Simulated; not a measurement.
# C₂H₆CuN: what the fields show

Input

```
crystal:
  periodic: [false, false, false]
  atoms:
    - {symbol: Cu, position_ang: [-0.082050, -0.305248, 0.396670]}
    - {symbol: N, position_ang: [-0.086937, -0.316728, 2.370487]}
    - {symbol: H, position_ang: [-0.375384, -1.230163, 2.752910]}
    - {symbol: H, position_ang: [-0.733054, 0.384599, 2.763496]}
    - {symbol: H, position_ang: [0.844190, -0.113012, 2.764546]}
    - {symbol: C, position_ang: [-0.083060, -0.307168, -1.474111]}
    - {symbol: C, position_ang: [0.202937, 0.738736, -2.284162]}
    - {symbol: H, position_ang: [-0.342476, -1.250410, -2.003994]}
    - {symbol: H, position_ang: [0.475784, 1.737336, -1.895608]}
    - {symbol: H, position_ang: [0.180040, 0.662059, -3.390224]}
basis:
  gaussian: {orbitals: def2-TZVP, initial_orbitals: start.molden}
hamiltonian: {xc: pbe0, dispersion: d4}
scf: {omitted_lower_state_checks: [starts]}
output: {orbitals: {seedname: orbitals}}
```

Launched as:

```sh
dft run in.yaml --threads 4 --pin off --events-out ev --progress --plain --max-ram 3916MiB
```

Geometry: PBE-D4/def2-SVP.

These are results of RKS PBE0-D4/def2-TZVP, not measurements.

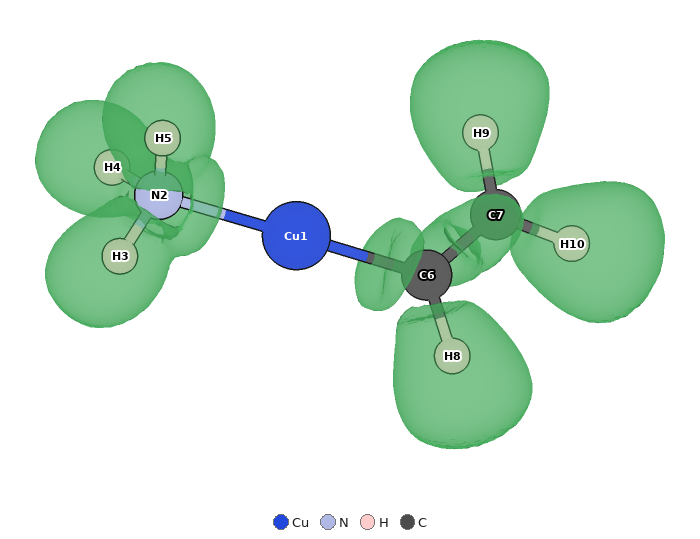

Figure 1. Isosurface of the electron localisation function at 0.75 (green), seen at a tilt. Core shells and regions of very low density are left out.

### Identify the bonds, lone pairs and shells in this picture.

The surface consists of one region between bonded C–C atoms (shared pairs), three regions around hydrogen nuclei, one lobe of the valence shell of C pointing towards Cu (polar bonds) and one joined region spread over several atoms (H, N), in which their bonds and any lone pairs are merged.


C–C (1.35 Å): the ELF peaks at about 0.95 between the atoms; a covalent bond. C–Cu (1.87 Å): the ELF peaks at about 0.90 in the valence shell of C, 0.6 Å from its nucleus, and is about 0.40 at the midpoint.

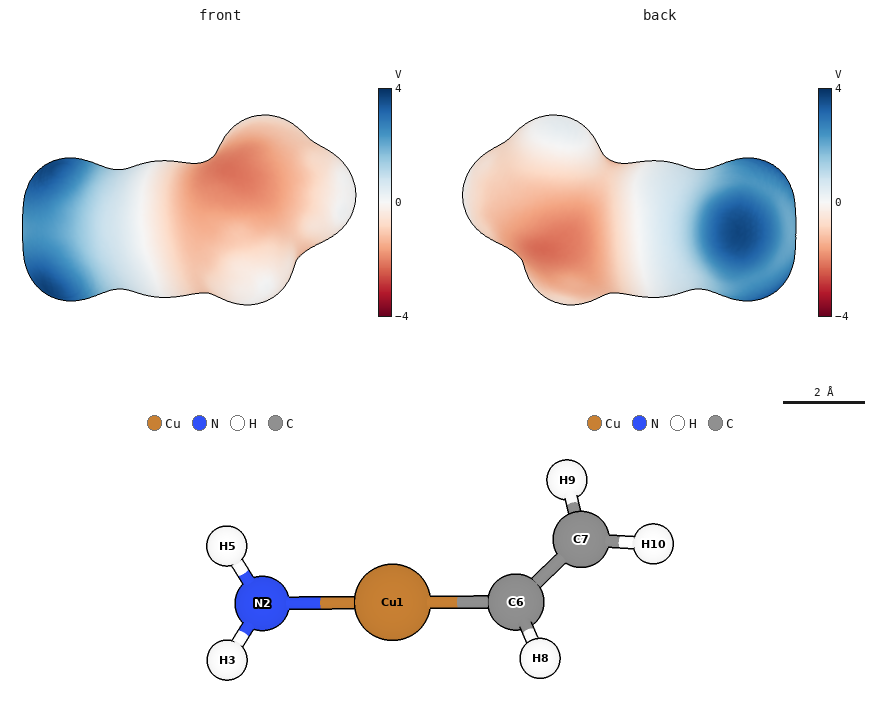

Figure 2. The electrostatic potential painted on the density surface at 0.004 e/bohr³, seen from the front and from behind; red is negative and blue positive. The bare structure is drawn below in the same view.

### Which sites attract a positive test charge, and which a negative one?

A positive charge is drawn to the negative regions and a negative charge to the positive ones. The most negative region (about −2.2 V) lies over the π face of C6 and C7, the most positive (about +3.6 V) over H3, H4 and H5.

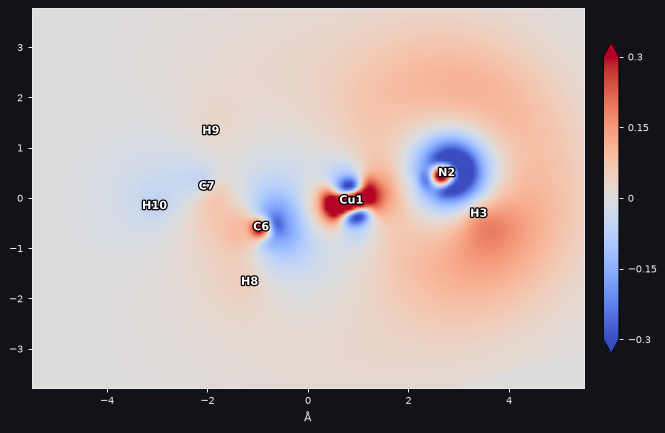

Figure 3. One frontier orbital on the plane of atoms Cu1, C6 and C7 (values in Å⁻³ᐟ²; the overall sign is arbitrary).

### Which orbital is it: HOMO or LUMO?

The LUMO, at −0.54 eV. Its weight (Hirshfeld) is mainly on Cu1 (about 30 %), H3 (about 15 %), H4 (about 15 %), H5 (about 15 %) and N2 (about 15 %).

Run time: the PBE0-D4/def2-TZVP single point behind this (10 atoms in its input) took 2.3 s (wall time) on 4 threads of Arm Neoverse V1. The host was shared, and the program was a development build.
